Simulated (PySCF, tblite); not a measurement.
# C₄H₇BF₂: geometry, infrared bands and NMR shifts

Aim: predict the infrared bands and NMR shifts of C₄H₇BF₂ (`FB(F)CC1CC1`).

Programs: tblite 0.8.0 and PySCF 2.14.0, with density-fitted response routines of our own. Each step states its level of theory. These are calculated values for one molecule in the gas phase, unless marked as measured. Atoms are numbered from 0 throughout.

## Step 1: The starting structure

14 atoms, charge 0, multiplicity 1; geometry from: force field or distance geometry start.

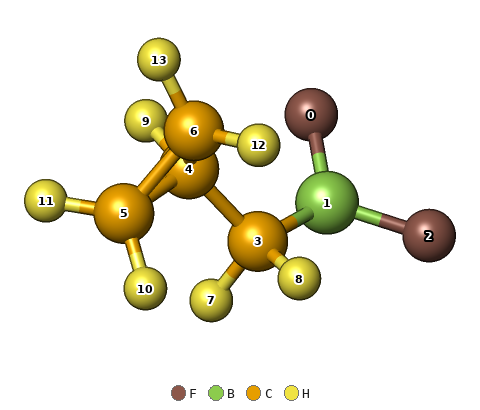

The starting geometry (fluorine brown, boron green, carbon amber, hydrogen yellow), atoms numbered.

## Step 2: Relaxing the molecule with GFN2-xTB

The job: settings as JSON, then the geometry in Å.

```
{"job": {"kind": "relax", "xc": "GFN2-xTB", "basis": "xTB"}, "charge": 0, "multiplicity": 1}
F      1.881500     0.818900    -2.162100
B      2.056400     0.609000    -0.752500
F      2.983700     1.541600    -0.092600
C      1.016500    -0.105500     0.174000
C     -0.367000    -0.210300    -0.361100
C     -1.308800    -0.925900     0.609800
C     -1.535100     0.510200     0.186000
H      1.379400    -1.165100     0.319900
H      1.014800     0.336900     1.187300
H     -0.510000    -0.562600    -1.426000
H     -0.889000    -1.104800     1.633800
H     -1.862700    -1.755000     0.158000
H     -1.410000     1.323200     0.941700
H     -2.450300     0.688800    -0.438400
```

Started as:

```
$ OMP_NUM_THREADS=1 python probes_run.py task.json out
```

The driver reads the jobs from task.json and runs them one after another.

Output:

```text
step      E/eV     max force
  0    -622.19080    3.754
  1    -622.79880    2.274
  2    -622.98978    2.533
  3    -623.06739    0.905
  4    -623.11230    0.503
  5    -623.13972    0.597
  6    -623.15969    0.522
  7    -623.18292    0.349
  8    -623.20134    0.363
  9    -623.21553    0.259
 10    -623.22391    0.198
 11    -623.22899    0.164
 12    -623.23234    0.127
 13    -623.23511    0.131
 14    -623.23754    0.146
 15    -623.24009    0.138
 16    -623.24296    0.138
 17    -623.24548    0.119
 18    -623.24709    0.090
 19    -623.24809    0.085
 20    -623.24902    0.090
 21    -623.25025    0.093
 22    -623.25163    0.091
 23    -623.25278    0.071
 24    -623.25363    0.085
 25    -623.25442    0.081
 26    -623.25525    0.071
 27    -623.25598    0.077
 28    -623.25657    0.069
 29    -623.25706    0.065
 30    -623.25758    0.074
 31    -623.25819    0.072
 32    -623.25879    0.056
 33    -623.25922    0.050
 34    -623.25948    0.042
 35    -623.25966    0.042
 36    -623.25984    0.035
 37    -623.26002    0.041
 38    -623.26020    0.051
 39    -623.26035    0.038
 40    -623.26048    0.023
 41    -623.26058    0.023
 42    -623.26067    0.032
 43    -623.26076    0.033
 44    -623.26085    0.023
 45    -623.26093    0.022
 46    -623.26099    0.022
 47    -623.26104    0.023
 48    -623.26110    0.020
 49    -623.26118    0.027
 50    -623.26128    0.027
 51    -623.26137    0.022
 52    -623.26145    0.031
 53    -623.26155    0.039
 54    -623.26169    0.041
 55    -623.26184    0.035
 56    -623.26200    0.033
 57    -623.26217    0.037
 58    -623.26237    0.037
 59    -623.26261    0.041
 60    -623.26279    0.033
 61    -623.26290    0.029
 62    -623.26298    0.029
 63    -623.26310    0.035
 64    -623.26328    0.047
 65    -623.26354    0.053
 66    -623.26386    0.048
 67    -623.26425    0.059
 68    -623.26469    0.052
 69    -623.26501    0.061
 70    -623.26504    0.091
 71    -623.26523    0.016
 72    -623.26524    0.007
```

Relaxation path: (not every step is listed)

```tsv
step	energy from step 0 (eV)	largest force (eV/Å)
0	0.0000	3.7542
1	-0.6080	2.2743
2	-0.7990	2.5329
3	-0.8766	0.9045
4	-0.9215	0.5034
5	-0.9489	0.5966
6	-0.9689	0.5221
7	-0.9921	0.3493
8	-1.0105	0.3631
13	-1.0443	0.1313
18	-1.0563	0.0896
23	-1.0620	0.0708
28	-1.0658	0.0692
33	-1.0684	0.0496
38	-1.0694	0.0510
43	-1.0700	0.0331
48	-1.0703	0.0201
53	-1.0708	0.0391
58	-1.0716	0.0368
63	-1.0723	0.0351
67	-1.0734	0.0592
68	-1.0739	0.0519
69	-1.0742	0.0609
70	-1.0742	0.0909
71	-1.0744	0.0157
72	-1.0744	0.0073
```

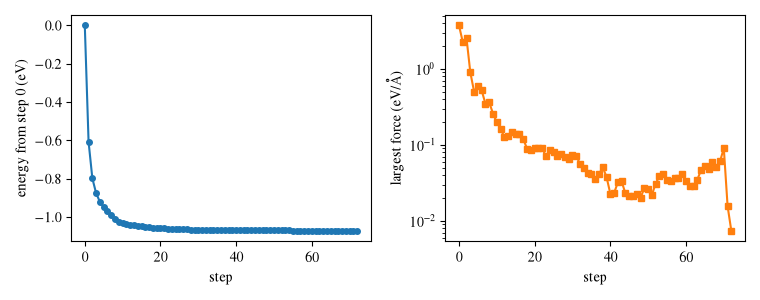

Energy and force, step by step.

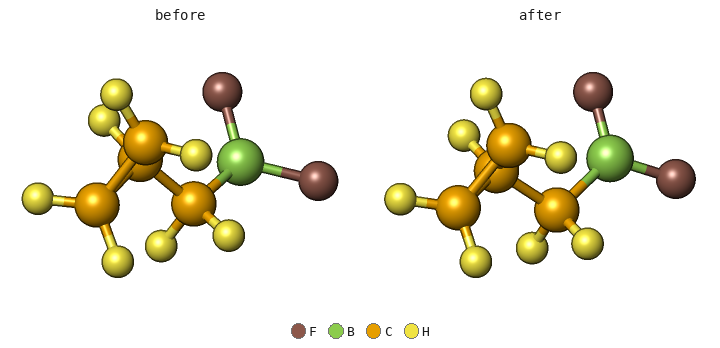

The geometry before (left) and after (right).

Distances of close pairs at the start and the end, largest changes first:

```tsv
bond	before (Å)	after (Å)	change (Å)
B1–F2	1.471	1.319	-0.152
F0–B1	1.436	1.317	-0.119
C4–H9	1.131	1.083	-0.048
C6–H13	1.122	1.079	-0.044
C5–H10	1.121	1.079	-0.042
C6–H12	1.117	1.079	-0.038
C3–H7	1.129	1.097	-0.033
C4–C5	1.530	1.498	-0.032
```

The next job starts from the end point, and lists it.

## Step 3: Vibrational analysis with GFN2-xTB

The job: settings as JSON, then the geometry in Å.

```
{"job": {"kind": "ir", "xc": "GFN2-xTB", "basis": "xTB"}, "charge": 0, "multiplicity": 1}
F      1.647859     1.083716    -1.972778
B      1.912565     0.834578    -0.707074
F      2.977624     1.469400    -0.255939
C      1.067040    -0.153259     0.189596
C     -0.342169    -0.409419    -0.314024
C     -1.384836    -0.929250     0.628233
C     -1.460813     0.482746     0.128954
H      1.601536    -1.109411     0.239066
H      1.027087     0.212666     1.217889
H     -0.376803    -0.766294    -1.335611
H     -1.105167    -1.086740     1.658908
H     -2.103062    -1.645916     0.260725
H     -1.230539     1.278050     0.821516
H     -2.231000     0.738661    -0.581627
```

Output:

```text
mode    cm-1     km/mol
  1      23.0      0.39
  2      58.5      1.60
  3     120.6      1.05
  4     306.1      0.48
  5     314.1      2.36
  6     381.4     15.94
  7     404.3     19.16
  8     496.6     20.89
  9     754.8     16.15
 10     788.5     48.25
 11     808.6     25.26
 12     863.5      7.94
 13     882.1      0.15
 14     978.0     22.55
 15    1008.1      1.09
 16    1069.5      2.78
 17    1071.8      0.53
 18    1098.4      0.45
 19    1112.4      2.01
 20    1155.1      0.17
 21    1184.9      2.96
 22    1212.9    127.29
 23    1253.6     17.35
 24    1278.1    407.91
 25    1295.7    281.52
 26    1394.8     24.26
 27    1438.8      2.35
 28    1450.4      6.41
 29    1494.7      3.51
 30    2925.0     21.69
 31    2985.8     15.69
 32    3056.3     21.84
 33    3090.6     23.69
 34    3091.5     13.70
 35    3096.7     18.95
 36    3113.8     68.68
```

The strongest bands and the atoms that carry them (share of the mass-weighted mode):

```tsv
cm⁻¹	km/mol	atoms
788	48.2	C3 15 %, H12 14 %, H10 12 %, H7 11 %
809	25.3	C3 18 %, H13 14 %, H11 13 %, H12 13 %
1213	127.3	B1 30 %, H8 23 %, H7 19 %, F2 13 %
1278	407.9	B1 70 %, F0 21 %
1296	281.5	B1 39 %, H8 17 %, C3 14 %
1395	24.3	C4 34 %, H13 11 %, H9 11 %
3091	23.7	H10 63 %, H12 26 %
3114	68.7	H13 36 %, H11 20 %, H12 16 %, H10 16 %
```

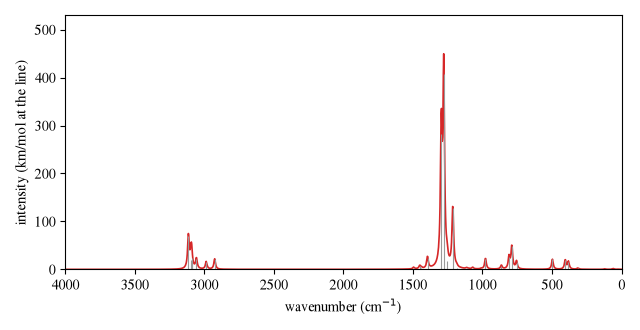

The infrared spectrum from these modes, unscaled. Lines are broadened to a width of 14 cm⁻¹ (Lorentzian).

## Step 4: Shielding tensors: PBE0/pcSseg-1

The job, as its differences from that of step 3:

```diff
@@ -1,2 +1,2 @@
-{"job": {"kind": "ir", "xc": "GFN2-xTB", "basis": "xTB"}, "charge": 0, "multiplicity": 1}
+{"job": {"kind": "nmr", "xc": "PBE0", "basis": "pcSseg-1"}, "charge": 0, "multiplicity": 1}
 F      1.647859     1.083716    -1.972778
```

Method: GIAO PBE0/pcSseg-1 NMR shielding, non-relativistic, gas phase.

Output:

```text
coarse grid: 11944 points
cycle   1  E = -380.6974021181  dE =  8.853e-01  |g| = 6.607e-01  |ddm| = 3.209e+00
cycle   2  E = -380.6531384616  dE =  4.426e-02  |g| = 8.853e-01  |ddm| = 8.619e-01
cycle   3  E = -380.7767844355  dE = -1.236e-01  |g| = 5.624e-02  |ddm| = 4.760e-01
cycle   4  E = -380.7773463446  dE = -5.619e-04  |g| = 2.551e-02  |ddm| = 5.480e-02
cycle   5  E = -380.7774878006  dE = -1.415e-04  |g| = 3.987e-03  |ddm| = 2.118e-02
cycle   6  E = -380.7774908790  dE = -3.078e-06  |g| = 1.480e-03  |ddm| = 5.129e-03
final grid: 116856 points
cycle   7  E = -380.8272556521  dE = -6.487e-05  |g| = 8.248e-03  |ddm| = 2.828e-02
cycle   8  E = -380.8272490921  dE =  6.560e-06  |g| = 9.746e-03  |ddm| = 1.505e-02
cycle   9  E = -380.8272727624  dE = -2.367e-05  |g| = 5.242e-04  |ddm| = 8.273e-03
cycle  10  E = -380.8272728122  dE = -4.978e-08  |g| = 2.157e-04  |ddm| = 5.952e-04
cycle  11  E = -380.8272728216  dE = -9.448e-09  |g| = 4.681e-05  |ddm| = 1.644e-04
cycle  12  E = -380.8272728221  dE = -4.436e-10  |g| = 1.377e-05  |ddm| = 4.969e-05
converged SCF energy = -380.8272728221

GIAO shielding tensors (ppm)
atom      isotropic    diamagn.    paramagn.     s11        s22        s33       span
  0 F      241.563     469.495    -227.932     54.833    292.109    377.748    322.914
  1 B       71.536     192.333    -120.797     43.896     79.871     90.841     46.945
  2 F      236.639     465.646    -229.007     57.692    291.899    360.326    302.634
  3 C      165.302     251.956     -86.654    145.002    160.891    190.012     45.010
  4 C      179.108     249.920     -70.812    152.594    165.993    218.737     66.143
  5 C      179.445     253.203     -73.758    148.025    175.716    214.594     66.570
  6 C      179.180     251.798     -72.618    147.705    175.657    214.177     66.472
  7 H       29.957      29.952       0.005     24.836     28.516     36.519     11.683
  8 H       31.599      32.014      -0.414     26.624     31.030     37.145     10.521
  9 H       30.885      32.340      -1.455     23.857     28.829     39.970     16.113
 10 H       31.748      31.711       0.036     25.867     29.121     40.255     14.388
 11 H       31.189      30.775       0.414     25.204     26.904     41.459     16.255
 12 H       31.856      31.908      -0.052     26.543     29.009     40.016     13.473
 13 H       31.184      30.964       0.221     25.637     26.560     41.356     15.720
```

It took 23 s on 1 thread of Arm Neoverse V1, shared host; peak memory 0.71 GiB.

The references, computed at this level on geometries of the same kind, shield at (ppm): ¹H TMS 31.72, ¹³C TMS 186.9, ¹⁹F CFCl3 170.9, ¹¹B BF3·OEt2 100.1. Their shielding less the atom's gives the shift. The references are single molecules in the gas phase, so shifts against H2O, NH3, PH3, H3PO4 or CFCl3 are not on the usual liquid scales and can be off by tens of ppm. Atoms listed in one row are averaged.

```tsv
atoms	environment	σ (ppm)	δ (ppm)	δ scaled to CDCl3
C3	sp3 CH2 bonded to B	165.3	21.6	19.2
C4	three-membered-ring carbon	179.1	7.8	5.7
C5, C6	three-membered-ring carbon	179.3	7.6	5.5
H7, H8	hydrogen on an sp3 CH2 bonded to B	30.78	0.94	0.99
H9	hydrogen on a three-membered-ring carbon	30.89	0.83	0.89
H11, H13	hydrogen on a three-membered-ring carbon	31.19	0.53	0.61
H10, H12	hydrogen on a three-membered-ring carbon	31.80	-0.08	0.03
F0, F2	fluorine bonded to B	239.1	-68.2	–
B1	boron bonded to C, 2 F	71.5	28.5	–
```

The scaled column applies a straight-line fit of computed shieldings to shifts measured in CDCl3, and one for carbons that bear F (root-mean-square error 0.16 ppm for H, 1.9 ppm for C).

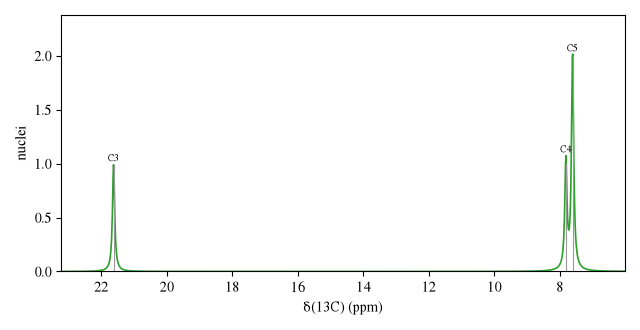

¹³C lines at the computed shifts, without couplings. Lines are broadened to a width of 0.08 ppm (Lorentzian).

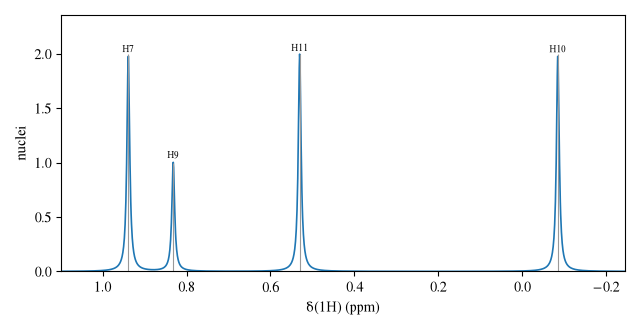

¹H lines at the computed shifts, without couplings. Lines are broadened to a width of 0.01 ppm (Lorentzian).

Charges from the same density, by scheme (e):

```tsv
atoms	Mulliken	IAO	Hirshfeld	ESP fit
F0, F2	-0.29	-0.31	-0.14	-0.34
B1	0.76	0.74	0.32	0.91
C3	-0.40	-0.46	-0.14	-0.84
C4	-0.32	-0.12	-0.04	0.14
C5, C6	-0.19	-0.30	-0.09	-0.35
```

Mulliken charges:

F0 -0.29; B1 0.76; F2 -0.29; C3 -0.40; C4 -0.32; C5 -0.19; C6 -0.20; H7 0.16; H8 0.13; H9 0.13; H10 0.12; H11 0.13; H12 0.12; H13 0.13

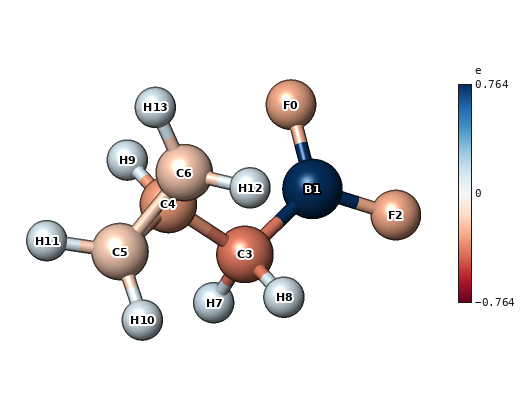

Mulliken charges, as colours on the atoms.

Mayer bond orders: F0–B1 1.12, B1–F2 1.12, B1–C3 0.98, C3–C4 1.00, C4–C5 0.96, C5–C6 0.97, C6–C4 0.95.

Ring of atoms C4, C5, C6: NICS(0) -44.6, NICS(1) -8.8, NICS(1)zz -22.8 ppm (means of both faces).

In rings of three or four atoms NICS is ruled by the nearby σ bonds, so it says little on aromaticity.

The fields below are evaluated on a grid from the run's orbitals.

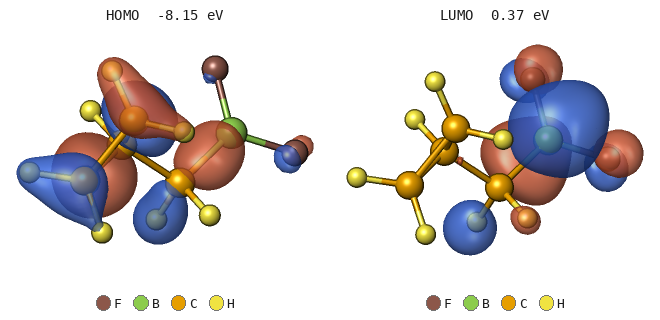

Frontier orbitals at PBE0/pcSseg-1; each surface holds 70 % of the orbital's density, blue and red mark the sign.

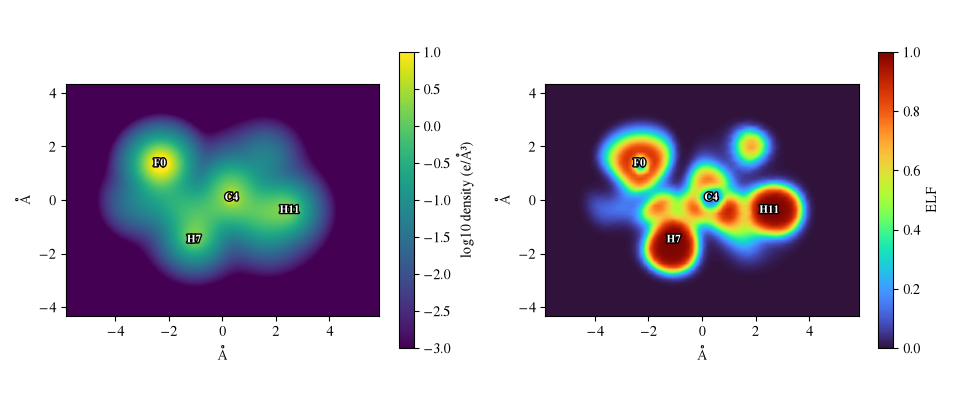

Density (left) and ELF (right) in a plane through or near 4 of the atoms.

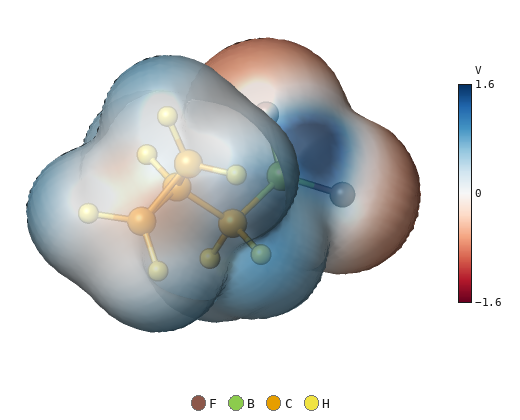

The potential that a unit positive charge feels on the 0.002 e/bohr³ surface, from -0.81 V near F2 to 1.60 V near B1.

## Step 5: Outcome

```
                                                                 quantity                        value
                                strongest single infrared mode (GFN2-xTB)        1278 cm⁻¹, 408 km/mol
                                             zero-point energy (GFN2-xTB)                67.3 kcal/mol
  ¹³C shifts against TMS (PBE0/pcSseg-1, means over atoms taken as alike)           21.6, 7.8, 7.6 ppm
   ¹H shifts against TMS (PBE0/pcSseg-1, means over atoms taken as alike)  0.94, 0.83, 0.53, -0.08 ppm
¹⁹F shifts against CFCl3 (PBE0/pcSseg-1, means over atoms taken as alike)                    -68.2 ppm
                              ¹¹B shifts against BF3·OEt2 (PBE0/pcSseg-1)                     28.5 ppm
                                    surface potential, least and greatest           -0.81 V and 1.60 V
```

What this shows: The optimisation took 72 steps and gained 1.074 eV; among the close pairs (by a distance rule), B1–F2 changed most, from 1.471 to 1.319 Å. All 36 modes are real, so the xTB geometry is a minimum. The strongest single mode, at 1278 cm⁻¹, moves mainly B1. GFN2-xTB is a fitted tight-binding method: band positions and strengths are rough. Its intensities can rank the bands wrongly. At PBE0/pcSseg-1: The widest tensor belongs to F0, F2: span 313 ppm, with a paramagnetic part of -228 ppm.
